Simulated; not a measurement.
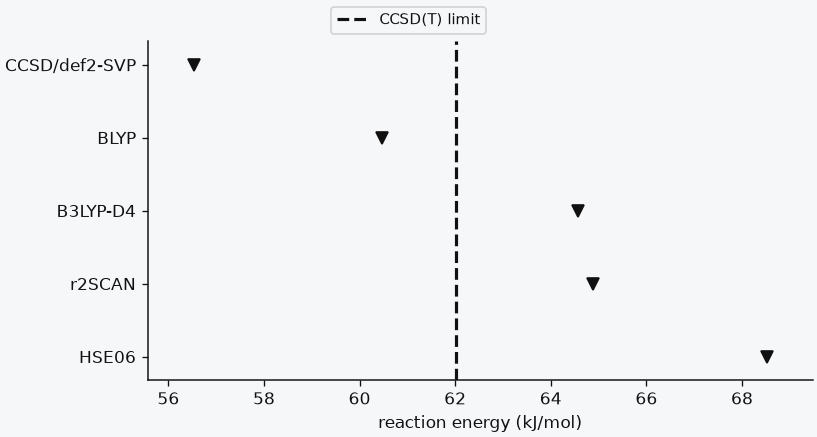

Electronic reaction energy of CH₄SSn ([CH3][Sn][SH]) [singlet] + NH₃ (N) → CH₅NSn ([CH3][Sn][NH2]) [singlet] + H₂S (S) (SMILES in brackets) at several levels (functionals in def2-TZVPP unless a basis is named), isolated molecules at PBE0-D4 triple-zeta geometries, minima by their frequencies, no zero-point or thermal terms. The line is frozen-core CCSD(T) at the basis limit (MP2 extrapolated from triple and quadruple zeta, plus CCSD(T) less MP2 in a smaller set). No dispersion term is added to BLYP, r2SCAN and HSE06. The distance of CCSD/def2-SVP to the limit includes basis error. Core potentials past Kr.

What range do the values span, the line included?

From 56.5 kJ/mol (CCSD/def2-SVP) to 68.5 kJ/mol (HSE06).

Give the values.

```
        level  kJ/mol  less CCSD(T) limit
CCSD/def2-SVP    56.5                −5.5
         BLYP    60.5                −1.5
     B3LYP-D4    64.6                 2.5
       r2SCAN    64.9                 2.9
        HSE06    68.5                 6.5
CCSD(T) limit    62.0                 0.0
```

Note: outer-core shells are correlated without core-valence functions, which makes the correlated values less sure; spin-orbit coupling is left out, and with Sn it can shift these values.
